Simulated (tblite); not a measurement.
C₈H₈SSi: geometry relaxation

C₈H₈SSi, computed with GFN2-xTB geometry optimisation, gas phase (tblite 0.8.0).

It belongs to a series of runs on one base structure; here: H on C replaced by SSiH3.

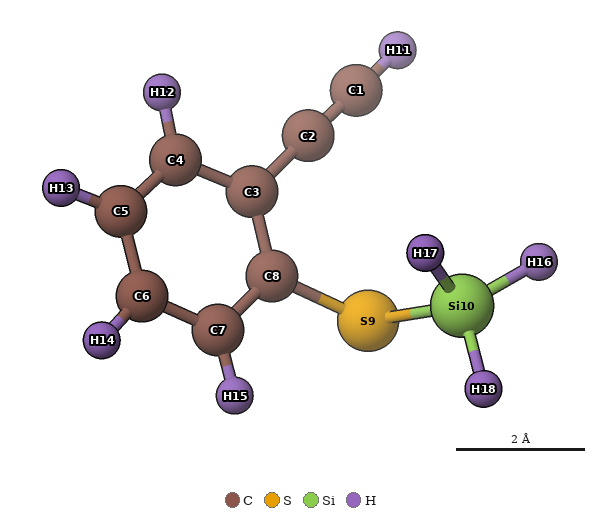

Fig. 1: The structure as given in the input (ball-and-stick view, seen at a tilt; atoms are numbered from 1 in the order of the input). Bond lengths as drawn: C–C 1.20 to 1.45 Å, C–H 1.07 to 1.10 Å, C–S 1.79 Å, H–Si 1.47 to 1.50 Å and S–Si 2.13 Å.

**The input**
```
{"job": {"kind": "relax", "xc": "GFN2-xTB", "basis": "xTB"}, "charge": 0, "multiplicity": 1}
C     -0.426500     3.166400    -0.473300
C     -0.640300     1.996900    -0.293100
C     -0.861400     0.576100    -0.074900
C     -1.968100     0.157800     0.670500
C     -2.205600    -1.179900     0.890200
C     -1.347200    -2.109200     0.325700
C     -0.236000    -1.721900    -0.437200
C     -0.016600    -0.368000    -0.617900
S      1.402500     0.101800    -1.599300
Si     3.038600     0.326600    -0.251900
H     -0.259300     4.204400    -0.651400
H     -2.614300     0.935800     1.091200
H     -3.056400    -1.531400     1.478200
H     -1.479200    -3.180800     0.456000
H      0.436100    -2.443100    -0.866200
H      3.689900     1.647700    -0.369500
H      2.510800     0.215400     1.113600
H      4.024100    -0.788300    -0.402100
```

The first line tells a small driver script what to run in tblite; the rest is the geometry in Å.

Hardware: 1 CPU thread, shared host.

Command:
```bash
OMP_NUM_THREADS=1 python <driver script> task.json out
```

**Output**
```
step      E/eV     max force
  0    -710.79529    1.595
  1    -710.85673    1.771
  2    -710.87235    2.076
  3    -710.90747    0.362
  4    -710.91896    0.342
  5    -710.93267    0.368
  6    -710.93907    0.173
  7    -710.94357    0.165
  8    -710.94724    0.203
  9    -710.95066    0.181
 10    -710.95265    0.106
 11    -710.95376    0.080
 12    -710.95468    0.109
 13    -710.95575    0.125
 14    -710.95676    0.090
 15    -710.95755    0.067
 16    -710.95821    0.088
 17    -710.95893    0.090
 18    -710.95969    0.075
 19    -710.96039    0.065
 20    -710.96102    0.068
 21    -710.96165    0.067
 22    -710.96219    0.049
 23    -710.96255    0.049
 24    -710.96280    0.047
 25    -710.96309    0.048
 26    -710.96351    0.059
 27    -710.96396    0.051
 28    -710.96431    0.046
 29    -710.96457    0.050
 30    -710.96487    0.062
 31    -710.96525    0.067
 32    -710.96562    0.045
 33    -710.96588    0.042
 34    -710.96607    0.039
 35    -710.96628    0.037
 36    -710.96654    0.037
 37    -710.96682    0.044
 38    -710.96709    0.043
 39    -710.96737    0.047
 40    -710.96764    0.041
 41    -710.96786    0.036
 42    -710.96805    0.037
 43    -710.96828    0.043
 44    -710.96857    0.052
 45    -710.96885    0.041
 46    -710.96901    0.029
 47    -710.96908    0.028
 48    -710.96914    0.025
 49    -710.96924    0.026
 50    -710.96936    0.028
 51    -710.96949    0.032
 52    -710.96961    0.029
 53    -710.96970    0.023
 54    -710.96979    0.022
 55    -710.96987    0.021
 56    -710.96997    0.032
 57    -710.97010    0.039
 58    -710.97029    0.039
 59    -710.97054    0.043
 60    -710.97081    0.040
 61    -710.97111    0.048
 62    -710.97155    0.058
 63    -710.97224    0.075
 64    -710.97326    0.080
 65    -710.97446    0.079
 66    -710.97559    0.063
 67    -710.97649    0.066
 68    -710.97742    0.073
 69    -710.97720    0.121
 70    -710.97924    0.082
 71    -710.97992    0.071
 72    -710.98112    0.059
 73    -710.98157    0.054
 74    -710.98241    0.055
 75    -710.98293    0.047
 76    -710.98313    0.040
 77    -710.98331    0.026
 78    -710.98352    0.030
 79    -710.98376    0.038
 80    -710.98403    0.044
 81    -710.98443    0.052
 82    -710.98511    0.074
 83    -710.98613    0.092
 84    -710.98718    0.082
 85    -710.98818    0.071
 86    -710.98900    0.069
 87    -710.99025    0.066
 88    -710.99166    0.065
 89    -710.99322    0.084
 90    -710.99419    0.093
 91    -710.99499    0.059
 92    -710.99557    0.040
 93    -710.99589    0.030
 94    -710.99606    0.030
 95    -710.99617    0.033
 96    -710.99629    0.030
 97    -710.99643    0.027
 98    -710.99658    0.029
 99    -710.99673    0.025
100    -710.99685    0.025
101    -710.99694    0.029
102    -710.99706    0.031
103    -710.99726    0.037
104    -710.99758    0.049
105    -710.99799    0.049
106    -710.99832    0.147
107    -710.99860    0.086
108    -710.99881    0.035
109    -710.99902    0.023
110    -710.99913    0.032
111    -710.99931    0.039
112    -710.99949    0.029
113    -710.99970    0.029
114    -710.99984    0.028
115    -711.00005    0.030
116    -711.00024    0.030
117    -711.00044    0.025
118    -711.00058    0.027
119    -711.00067    0.025
120    -711.00074    0.023
121    -711.00081    0.020
122    -711.00089    0.018
123    -711.00097    0.019
124    -711.00106    0.025
125    -711.00117    0.032
126    -711.00131    0.038
127    -711.00150    0.038
128    -711.00178    0.033
129    -711.00225    0.053
130    -711.00309    0.087
131    -711.00436    0.110
132    -711.00090    0.242
133    -711.00609    0.123
134    -711.00690    0.099
135    -711.00791    0.065
136    -711.00856    0.064
137    -711.00913    0.055
138    -711.00946    0.041
139    -711.01001    0.031
140    -711.01056    0.054
141    -711.01091    0.036
142    -711.01116    0.037
143    -711.01136    0.030
144    -711.01150    0.038
145    -711.01165    0.026
146    -711.01179    0.023
147    -711.01192    0.023
148    -711.01203    0.024
149    -711.01211    0.022
150    -711.01217    0.017
151    -711.01221    0.011
152    -711.01223    0.011
153    -711.01225    0.006
```

**Trajectory as extended XYZ (Å, eV, eV/Å), 6 of the 154 frames kept, from step=0 to step=153**
```
18
Properties=species:S:1:pos:R:3:forces:R:3 step=0 energy=-710.79529
C    -0.4265    3.1664   -0.4733    0.0130   0.2110  -0.0580
C    -0.6403    1.9969   -0.2931   -0.0560  -0.9410   0.1690
C    -0.8614    0.5761   -0.0749   -0.3820   1.5480   0.0270
C    -1.9681    0.1578    0.6705   -0.1560   0.7340   0.2210
C    -2.2056   -1.1799    0.8902   -0.0980  -0.4110  -0.0250
C    -1.3472   -2.1092    0.3257    0.7920  -0.5220  -0.4650
C    -0.2360   -1.7219   -0.4372   -0.9740   0.2260   0.6900
C    -0.0166   -0.3680   -0.6179    0.8300  -0.4400  -0.1790
S     1.4025    0.1018   -1.5993    0.0310   0.2040  -0.4830
Si    3.0386    0.3266   -0.2519    0.6520  -0.1470   0.8040
H    -0.2593    4.2044   -0.6514   -0.1000  -0.6190   0.1210
H    -2.6143    0.9358    1.0912    0.1870  -0.3960  -0.1470
H    -3.0564   -1.5314    1.4782    0.3020   0.2660  -0.2040
H    -1.4792   -3.1808    0.4560   -0.2150   0.2540   0.1190
H     0.4361   -2.4431   -0.8662   -0.0040  -0.0530  -0.0180
H     3.6899    1.6477   -0.3695   -0.2760  -0.3750  -0.2130
H     2.5108    0.2154    1.1136   -0.0910   0.0070  -0.1990
H     4.0241   -0.7883   -0.4021   -0.4540   0.4560  -0.1600
18
Properties=species:S:1:pos:R:3:forces:R:3 step=31 energy=-710.96525
C    -0.4060    3.1492   -0.4551    0.0040  -0.0340   0.0040
C    -0.5901    1.9751   -0.2842   -0.0020   0.0360  -0.0050
C    -0.8197    0.5954   -0.0798    0.0150  -0.0050  -0.0120
C    -1.9157    0.1737    0.6721   -0.0250  -0.0100   0.0030
C    -2.1572   -1.1719    0.8645    0.0290  -0.0350   0.0040
C    -1.2947   -2.1171    0.3303   -0.0160  -0.0180  -0.0030
C    -0.2004   -1.7120   -0.4141    0.0110  -0.0170   0.0060
C     0.0356   -0.3651   -0.6253    0.0340  -0.0090  -0.0320
S     1.4061    0.1321   -1.6572    0.0330   0.0160   0.0100
Si    2.9707    0.3136   -0.1922   -0.0630  -0.0100  -0.0190
H    -0.2459    4.1728   -0.6161    0.0100   0.0130   0.0040
H    -2.5762    0.9153    1.0952   -0.0180   0.0310  -0.0040
H    -3.0211   -1.4855    1.4303    0.0000  -0.0130   0.0340
H    -1.4768   -3.1706    0.4869    0.0040   0.0280  -0.0050
H     0.4777   -2.4368   -0.8407   -0.0330   0.0130  -0.0020
H     3.5810    1.6125   -0.4198    0.0160   0.0060  -0.0090
H     2.3279    0.2165    1.1097   -0.0040   0.0010   0.0130
H     3.8959   -0.7908   -0.4162    0.0050   0.0080   0.0130
18
Properties=species:S:1:pos:R:3:forces:R:3 step=61 energy=-710.97111
C    -0.3489    3.1315   -0.4497    0.0030   0.0190  -0.0010
C    -0.5656    1.9603   -0.3011   -0.0270   0.0080   0.0190
C    -0.8139    0.5825   -0.1077    0.0060   0.0030   0.0260
C    -1.8881    0.1661    0.6801   -0.0150  -0.0130  -0.0350
C    -2.1184   -1.1797    0.8910    0.0000  -0.0050  -0.0110
C    -1.2814   -2.1250    0.3184    0.0110  -0.0070  -0.0020
C    -0.2201   -1.7240   -0.4744    0.0220  -0.0010   0.0270
C     0.0222   -0.3785   -0.6820   -0.0120   0.0010   0.0120
S     1.4033    0.1219   -1.6971    0.0010   0.0030   0.0240
Si    2.8971    0.3461   -0.1667    0.0210   0.0070  -0.0040
H    -0.1664    4.1544   -0.5905    0.0090   0.0110  -0.0060
H    -2.5372    0.9118    1.1171    0.0270  -0.0080  -0.0020
H    -2.9532   -1.4946    1.5003    0.0240   0.0110   0.0030
H    -1.4466   -3.1773    0.4926   -0.0390  -0.0120  -0.0150
H     0.4361   -2.4491   -0.9307   -0.0070  -0.0240  -0.0010
H     3.5594    1.6099   -0.4476   -0.0050  -0.0150  -0.0030
H     2.2102    0.3428    1.1188   -0.0060   0.0080  -0.0470
H     3.8026   -0.7928   -0.2823   -0.0130   0.0160   0.0160
18
Properties=species:S:1:pos:R:3:forces:R:3 step=92 energy=-710.99557
C    -0.2243    3.0560   -0.3306   -0.0220   0.0160  -0.0100
C    -0.4434    1.8823   -0.2023   -0.0040  -0.0300  -0.0060
C    -0.7258    0.5040   -0.0495   -0.0120   0.0180  -0.0060
C    -1.8106    0.1118    0.7354   -0.0150  -0.0060  -0.0070
C    -2.1273   -1.2250    0.8767    0.0110   0.0050   0.0230
C    -1.3716   -2.1896    0.2299    0.0180  -0.0040   0.0010
C    -0.2886   -1.8142   -0.5454    0.0250   0.0120   0.0010
C     0.0470   -0.4776   -0.6786   -0.0030   0.0300   0.0060
S     1.4389   -0.0249   -1.6996   -0.0140   0.0140   0.0170
Si    2.8492    0.5529   -0.1844   -0.0220   0.0110  -0.0220
H    -0.0530    4.0840   -0.4539    0.0280  -0.0270   0.0070
H    -2.4036    0.8734    1.2213    0.0110  -0.0070   0.0050
H    -2.9631   -1.5174    1.4936   -0.0360   0.0020  -0.0020
H    -1.6219   -3.2351    0.3313    0.0030   0.0060  -0.0040
H     0.3079   -2.5557   -1.0534    0.0150  -0.0100  -0.0130
H     3.7167    1.5004   -0.8613   -0.0010  -0.0060  -0.0080
H     2.1034    1.1296    0.9238    0.0100  -0.0020  -0.0020
H     3.5614   -0.6485    0.2353    0.0070  -0.0240   0.0210
18
Properties=species:S:1:pos:R:3:forces:R:3 step=122 energy=-711.00089
C    -0.2026    3.0511   -0.3023   -0.0060   0.0110  -0.0050
C    -0.4770    1.8888   -0.1785    0.0030  -0.0040  -0.0020
C    -0.7643    0.5112   -0.0378   -0.0080   0.0100  -0.0120
C    -1.8541    0.0965    0.7273   -0.0020  -0.0010   0.0050
C    -2.1419   -1.2475    0.8647    0.0140  -0.0060   0.0020
C    -1.3449   -2.1946    0.2410    0.0010  -0.0080   0.0040
C    -0.2619   -1.7964   -0.5235   -0.0010   0.0040  -0.0030
C     0.0343   -0.4517   -0.6638   -0.0040   0.0070  -0.0020
S     1.3984    0.0389   -1.7032    0.0070  -0.0030  -0.0040
Si    2.8475    0.5592   -0.2090   -0.0090  -0.0010   0.0140
H     0.0278    4.0681   -0.4166   -0.0160   0.0010   0.0040
H    -2.4723    0.8437    1.2036    0.0090   0.0020   0.0030
H    -2.9899   -1.5584    1.4568    0.0050   0.0040  -0.0020
H    -1.5662   -3.2459    0.3470   -0.0080  -0.0060  -0.0020
H     0.3591   -2.5248   -1.0227   -0.0020   0.0050   0.0020
H     3.7915    1.3779   -0.9475    0.0090  -0.0070   0.0010
H     2.1638    1.2667    0.8638    0.0120  -0.0040  -0.0110
H     3.4438   -0.6767    0.2890   -0.0040  -0.0050   0.0060
18
Properties=species:S:1:pos:R:3:forces:R:3 step=153 energy=-711.01225
C    -0.3535    3.1162   -0.3011   -0.0020  -0.0030   0.0020
C    -0.5512    1.9377   -0.1848    0.0020   0.0030   0.0000
C    -0.7805    0.5490   -0.0472   -0.0010   0.0000  -0.0020
C    -1.8336    0.0911    0.7450   -0.0010   0.0010  -0.0020
C    -2.0719   -1.2627    0.8794    0.0010  -0.0010   0.0020
C    -1.2636   -2.1787    0.2243    0.0010   0.0010  -0.0010
C    -0.2139   -1.7372   -0.5621    0.0000  -0.0030  -0.0030
C     0.0342   -0.3823   -0.6975    0.0020  -0.0030  -0.0010
S     1.3838    0.1566   -1.7340   -0.0030  -0.0010   0.0030
Si    2.8385    0.4707   -0.1917    0.0050   0.0000   0.0030
H    -0.1855    4.1461   -0.4087    0.0010  -0.0020  -0.0010
H    -2.4601    0.8141    1.2465   -0.0040   0.0000   0.0040
H    -2.8908   -1.6062    1.4936   -0.0030   0.0030   0.0020
H    -1.4503   -3.2375    0.3240    0.0020   0.0020   0.0000
H     0.4204   -2.4400   -1.0808    0.0000   0.0000  -0.0020
H     4.0037    0.9001   -0.9426    0.0000   0.0010   0.0040
H     2.3284    1.4731    0.7344    0.0010  -0.0010  -0.0060
H     3.0373   -0.8038    0.4918   -0.0010   0.0040  -0.0020
```

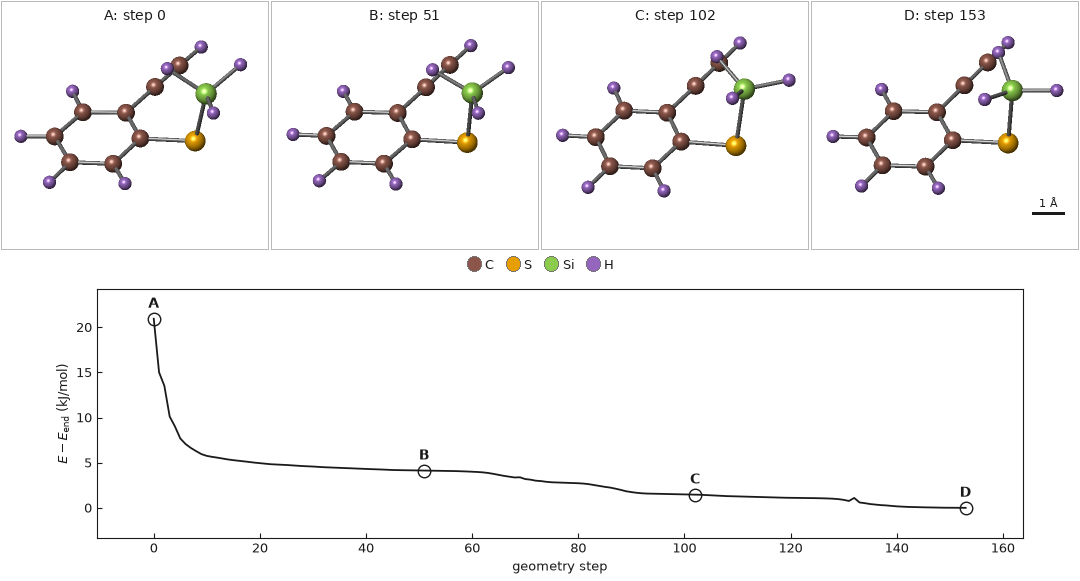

Fig. 2: Frames of the relaxation (ball-and-stick view, seen at a tilt) above the curves, on which the letters mark them (steps are counted from 0).

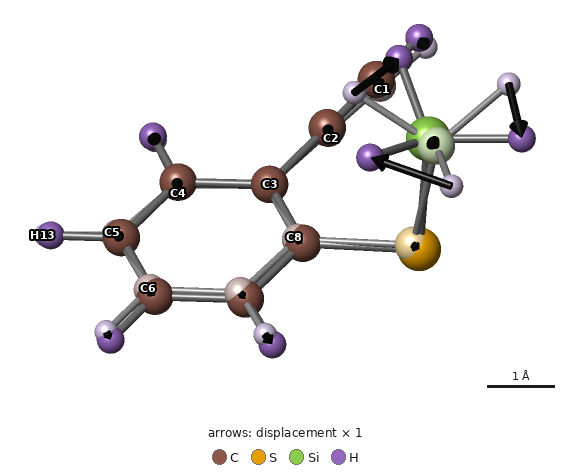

Fig. 3: Start (faint) and end (solid) with the displacements as black arrows, at true length (ball-and-stick view, seen at a tilt). The two geometries are laid on each other by the best rigid fit. After 153 geometry steps the energy has fallen by 20.9 kJ/mol. The largest force component goes from 1.5 to 0.006 eV/Å. The largest move after the best rigid fit is that of H18, 1.36 Å. Largest moves by element: H 1.36 Å, Si 0.25 Å, C 0.18 Å, S 0.13 Å. Among the contacts that change: C2–C3 1.454 → 1.414 Å, Si10–H18 1.496 → 1.460 Å, Si10–H16 1.478 → 1.451 Å, C3–C8 1.378 → 1.398 Å. Among the angles that change: S9–Si10–H16 112.5° → 102.5°, C8–S9–Si10 106.9° → 98.0°, H16–Si10–H17 107.5° → 114.0°. (Atoms are counted from 1 in the order of the input.)

**Results in brief**

```json
{"quantity": "outcome", "value": "converged"}
{"quantity": "total energy", "value": "−711.0123 eV"}
{"quantity": "wall time", "value": "1.2 s"}
{"quantity": "peak memory", "value": "0.18 GiB"}
```

Hardware used: one thread of Arm Neoverse V2. The machine was shared with other jobs.
